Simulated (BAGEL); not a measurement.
# B2SiH5F (SMILES B[SiH2]BF) at HF/3-21G (density fitting with qzvpp-jkfit)

What is the vertical ionisation energy of B2SiH5F at HF/3-21G (density fitting with qzvpp-jkfit)? 

The results are computed with BAGEL 1.2.2.

16 further runs of the same task are left out: 16 set aside as unsound or not needed.

### 1 Starting point

The species is B2SiH5F (9 atoms), meant as a singlet with charge 0. SMILES: `B[SiH2]BF`. Geometry: relaxed at GFN2-xTB. This is one conformer, not always the lowest.

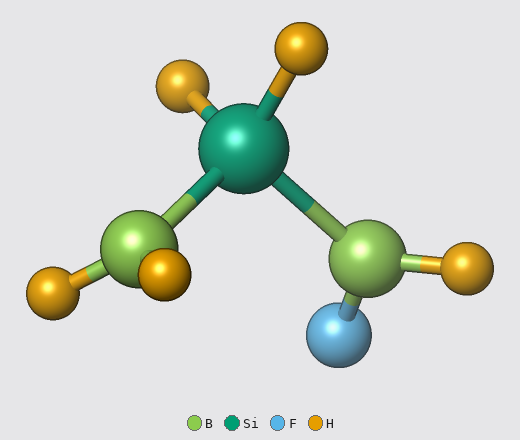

Viewed from a chosen angle; boron green, silicon teal, fluorine blue, hydrogen amber.

### 2 A single-point energy at HF/3-21G (density fitting with qzvpp-jkfit)

The input, input.json:

```json
{ "bagel" : [

{
  "title" : "molecule",
  "basis" : "3-21g",
  "df_basis" : "qzvpp-jkfit",
  "angstrom" : true,
  "geometry" : [
    { "atom" : "B", "xyz" : [   -0.964080,    1.319810,    0.009850 ] },
    { "atom" : "Si", "xyz" : [    0.695180,    0.310200,   -0.193090 ] },
    { "atom" : "B", "xyz" : [    0.220770,   -1.565380,    0.246580 ] },
    { "atom" : "F", "xyz" : [   -0.490240,   -2.270120,   -0.610130 ] },
    { "atom" : "H", "xyz" : [   -1.332200,    1.683980,    1.060410 ] },
    { "atom" : "H", "xyz" : [   -1.680900,    1.508430,   -0.894960 ] },
    { "atom" : "H", "xyz" : [    1.294080,    0.379250,   -1.542630 ] },
    { "atom" : "H", "xyz" : [    1.807010,    0.763830,    0.667760 ] },
    { "atom" : "H", "xyz" : [    0.450370,   -2.130000,    1.256210 ] }
  ]
},
{ "title" : "hf" },
{ "title" : "print", "file" : "orbitals.molden", "orbitals" : true }

]}
```

Started as:

```
$ BAGEL_NUM_THREADS=1 BAGEL input.json > input.out
```

Log:

```text
* using 1 threads per process

  ===============================================================
  ===============================================================

  *** Geometry ***

  { "atom" : "B", "xyz" : [     -1.821847,      2.494079,      0.018614 ] },
  { "atom" : "Si", "xyz" : [      1.313700,      0.586193,     -0.364887 ] },
  { "atom" : "B", "xyz" : [      0.417195,     -2.958139,      0.465969 ] },
  { "atom" : "F", "xyz" : [     -0.926419,     -4.289905,     -1.152979 ] },
  { "atom" : "H", "xyz" : [     -2.517493,      3.182261,      2.003884 ] },
  { "atom" : "H", "xyz" : [     -3.176441,      2.850520,     -1.691229 ] },
  { "atom" : "H", "xyz" : [      2.445457,      0.716679,     -2.915148 ] },
  { "atom" : "H", "xyz" : [      3.414754,      1.443430,      1.261884 ] },
  { "atom" : "H", "xyz" : [      0.851076,     -4.025117,      2.373893 ] },

  Number of auxiliary basis functions:      445

  Since a DF basis is specified, we compute 2- and 3-index integrals:
    o Being stored without compression. Storage requirement is 0.009 GB

  Number of basis functions:       50
  Number of electrons      :       38

    * METHOD: MOLECULE                             0.14

  *** RHF ***

  === Nuclear Repulsion ===
   129.0067475145

      * DIIS with orbital gradients will be used.

  === RHF iteration (3-21g) ===
      0       -438.17581127          0.02105440           0.03
      1       -438.25285426          0.01239881           0.03
      2       -438.27710603          0.00183794           0.03
      3       -438.27850538          0.00027798           0.03
      4       -438.27855629          0.00008198           0.03
      5       -438.27856122          0.00002248           0.03
      6       -438.27856156          0.00000905           0.03
      7       -438.27856162          0.00000319           0.03
      8       -438.27856163          0.00000069           0.03
      9       -438.27856163          0.00000017           0.03
     10       -438.27856163          0.00000008           0.04
     11       -438.27856163          0.00000003           0.04
     12       -438.27856163          0.00000001           0.03
    * SCF iteration converged.

    * Permanent dipole moment:
           (   -0.020713,    -0.258249,    -0.244961) a.u.

    * METHOD: HF                                   0.54

    * METHOD: PRINT                                0.00

  ===============================================================
```

It took 0.87 s on 1 thread of Arm Neoverse V2, shared host.

### 3 The doublet cation at the same level

The input, input.json:

```json
{ "bagel": [

{
  "title": "molecule",
  "basis": "3-21g",
  "df_basis": "qzvpp-jkfit",
  "angstrom": true,
  "geometry": [
    { "atom": "B", "xyz": [   -0.964080,    1.319810,    0.009850 ] },
    { "atom": "Si", "xyz": [    0.695180,    0.310200,   -0.193090 ] },
    { "atom": "B", "xyz": [    0.220770,   -1.565380,    0.246580 ] },
    { "atom": "F", "xyz": [   -0.490240,   -2.270120,   -0.610130 ] },
    { "atom": "H", "xyz": [   -1.332200,    1.683980,    1.060410 ] },
    { "atom": "H", "xyz": [   -1.680900,    1.508430,   -0.894960 ] },
    { "atom": "H", "xyz": [    1.294080,    0.379250,   -1.542630 ] },
    { "atom": "H", "xyz": [    1.807010,    0.763830,    0.667760 ] },
    { "atom": "H", "xyz": [    0.450370,   -2.130000,    1.256210 ] }
  ]
},
{
  "title": "uhf",
  "charge": 1,
  "nopen": 1
},
{
  "title": "print",
  "file": "orbitals.molden",
  "orbitals": true
}

]}
```

Started as:

```
$ BAGEL_NUM_THREADS=1 BAGEL input.json > input.out
```

Log:

```text
* using 1 threads per process

  ===============================================================
  ===============================================================

  *** Geometry ***

  { "atom" : "B", "xyz" : [     -1.821847,      2.494079,      0.018614 ] },
  { "atom" : "Si", "xyz" : [      1.313700,      0.586193,     -0.364887 ] },
  { "atom" : "B", "xyz" : [      0.417195,     -2.958139,      0.465969 ] },
  { "atom" : "F", "xyz" : [     -0.926419,     -4.289905,     -1.152979 ] },
  { "atom" : "H", "xyz" : [     -2.517493,      3.182261,      2.003884 ] },
  { "atom" : "H", "xyz" : [     -3.176441,      2.850520,     -1.691229 ] },
  { "atom" : "H", "xyz" : [      2.445457,      0.716679,     -2.915148 ] },
  { "atom" : "H", "xyz" : [      3.414754,      1.443430,      1.261884 ] },
  { "atom" : "H", "xyz" : [      0.851076,     -4.025117,      2.373893 ] },

  Number of auxiliary basis functions:      445

  Since a DF basis is specified, we compute 2- and 3-index integrals:
    o Being stored without compression. Storage requirement is 0.009 GB

  Number of basis functions:       50
  Number of electrons      :       38

    * METHOD: MOLECULE                             0.14

  *** Open-shell HF ***

  === Nuclear Repulsion ===
   129.0067475145

      * DIIS with orbital gradients will be used.

  === UHF iteration (3-21g) ===
      0       -437.75879369          0.04581113           0.06
      1       -437.86551860          0.03179687           0.06
      2       -437.89142238          0.02123707           0.06
      3       -437.90872721          0.00146155           0.06
      4       -437.90938533          0.00060330           0.06
      5       -437.90954489          0.00032988           0.06
      6       -437.90961437          0.00018974           0.06
      7       -437.90963926          0.00014451           0.07
      8       -437.90966827          0.00008829           0.06
      9       -437.90967902          0.00006700           0.06
     10       -437.90968547          0.00004175           0.07
     11       -437.90968831          0.00001745           0.06
     12       -437.90968860          0.00000805           0.06
     13       -437.90968865          0.00000428           0.06
     14       -437.90968866          0.00000217           0.07
     15       -437.90968867          0.00000120           0.06
     16       -437.90968867          0.00000090           0.06
     17       -437.90968867          0.00000060           0.07
     18       -437.90968867          0.00000040           0.06
     19       -437.90968867          0.00000023           0.06
     20       -437.90968867          0.00000011           0.07
     21       -437.90968867          0.00000006           0.06
     22       -437.90968867          0.00000004           0.06
     23       -437.90968867          0.00000003           0.07
     24       -437.90968867          0.00000001           0.06
     25       -437.90968867          0.00000001           0.06
    * SCF iteration converged.

    * S^2 (UHF) is 0.7786

    * Permanent dipole moment:
           (   -0.280031,    -0.636100,    -0.634620) a.u.

    * METHOD: UHF                                  1.75

    * METHOD: PRINT                                0.00

  ===============================================================
```

Wall time 2.1 s (1 thread of Arm Neoverse V2, shared host).

### 4 What came out

Level: HF/3-21G (density fitting with qzvpp-jkfit).

| quantity | value |
| --- | --- |
| singlet B2SiH5F: total energy | -438.27856 Eh |
| singlet B2SiH5F: dipole moment | 0.91 D |
| singlet B2SiH5F: HOMO energy | -10.96 eV |
| singlet B2SiH5F: LUMO energy | 1.00 eV |
| singlet B2SiH5F: HOMO–LUMO gap | 11.96 eV |
| doublet cation: total energy | -437.90969 Eh |
| doublet cation: ⟨S²⟩ | 0.779 |
| vertical ionisation energy (to the doublet cation) | 10.038 eV |

In words: The vertical ionisation energy comes to 10.04 eV (231 kcal/mol). The negative HOMO energy of the first species, 10.96 eV, lies 0.92 eV above that difference.
